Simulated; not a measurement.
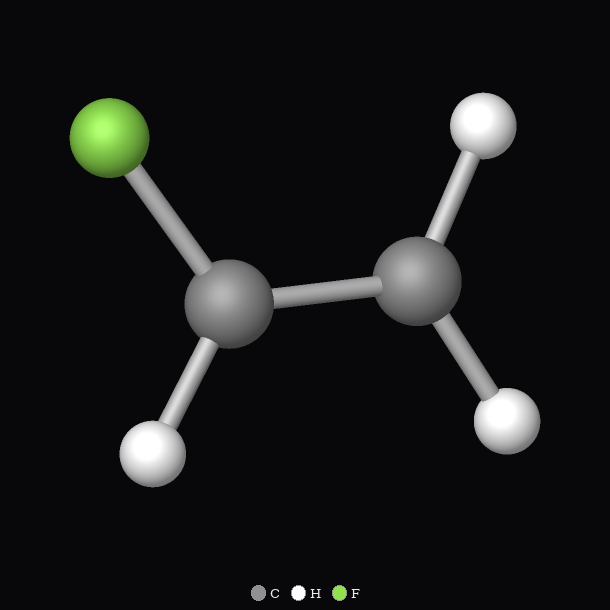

Sticks follow a distance rule. Harmonic vibrations computed with RKS PBE0-D4/def2-TZVP at a stationary point of the same level.

> Minimum or transition state?

A minimum: no imaginary frequency, and the lowest mode lies at 488 cm⁻¹.

> How many vibrational modes are there, and where do they lie?

12 modes: 488, 737, 892, 948, 973, 1190, 1335, 1410, 1732, 3185, 3213, 3286 cm⁻¹.

Time and hardware: the PBE0-D4/def2-TZVP vibrational analysis behind this (6 atoms in its input) took 45 s (wall time) on 2 threads of Arm Neoverse N1. The host was shared, so the time is rough. The program was a development build.
